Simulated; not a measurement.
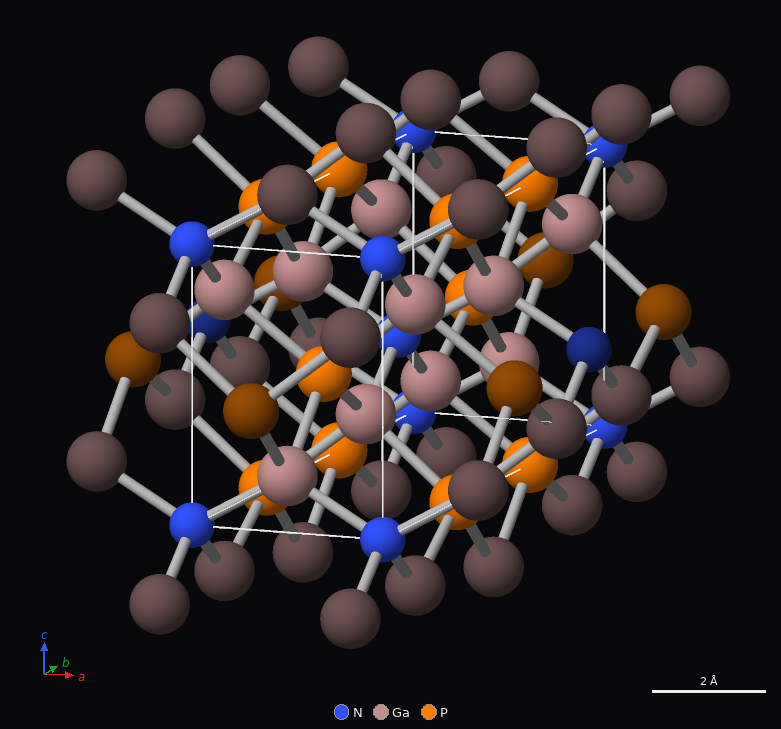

This ball-and-stick model is shown slightly off an axis. Lines trace the edges of the conventional unit cell. The first bonded neighbours in the surrounding cells are also shown, in fainter colours.

Ga3P2N, space group Imm2 (No. 44), a = 3.633 Å, b = 10.946 Å, c = 5.095 Å, α = 90.00°, β = 90.00°, γ = 90.00°. Source of the structure: a structure type filled with these elements by a generator (whether the compound takes this form wasn't checked). Earlier steps of the study, as a rule a relaxation of our own, may have changed the cell and positions, so they can lie some per cent off the listed ones. It went into a calculation with the program.

This one geometry was computed with an electronic-structure code (DFT, plane waves, PAW) at five levels of theory: r2SCAN, PBE with spin-orbit coupling, PBE0, PBE and HSE06. It was relaxed beforehand with r2SCAN.

### Which level gives the highest pressure at this volume, and what does that say about its equilibrium volume?

Highest: PBE with spin-orbit coupling (3.2 GPa) and PBE (3.2 GPa), which points to the largest equilibrium volume. Lowest, with the smallest volume: r2SCAN (0.0 GPa), PBE0 (0.2 GPa) and HSE06 (0.4 GPa). Levels within 0.5 GPa of each other can't be told apart.

### How does the band gap change with the level of theory?

PBE with spin-orbit coupling: a gap of 0.35 eV, indirect, though the smallest direct gap is only 7 meV larger; PBE: a gap of 0.35 eV, indirect, though the smallest direct gap is only 7 meV larger; r2SCAN: a gap of 0.69 eV, indirect, though the smallest direct gap is only 8 meV larger; HSE06: a gap of 1.16 eV, indirect; PBE0: a gap of 1.80 eV, indirect.

### Collect the results in a table.

| level | cutoff (eV) | k-mesh of the run's cell | gap (eV) | pressure (GPa) |
| --- | --- | --- | --- | --- |
| r2SCAN | 500 | 8×8×8 | 0.69 | 0.0 |
| PBE with spin-orbit coupling | 420 | 8×8×8 | 0.35 | 3.2 |
| PBE0 | 420 | 6×6×6 | 1.80 | 0.2 |
| PBE | 420 | 8×8×8 | 0.35 | 3.2 |
| HSE06 | 420 | 6×6×6 | 1.16 | 0.4 |

Gaps are taken on the k-mesh, the band path or extra points of each run.

Run times: 5 timed runs behind this (inputs of 6 atoms) took 11 s to 4.6 min of wall time each (median 48 s), on 4 threads of Arm Neoverse V2. Among them: PBE band structure, 11 s; r2SCAN single point, 20 s; HSE06 single point, 4.6 min; PBE0 single point, 4.6 min. Launch command: `dft run input.yaml --threads 4 --pin off --max-ram 6451MiB --backend cpu --events-out ev --progress --plain --runs-dir out`. This isn't a like-for-like benchmark. The hosts were shared with other jobs. The program was a development build.
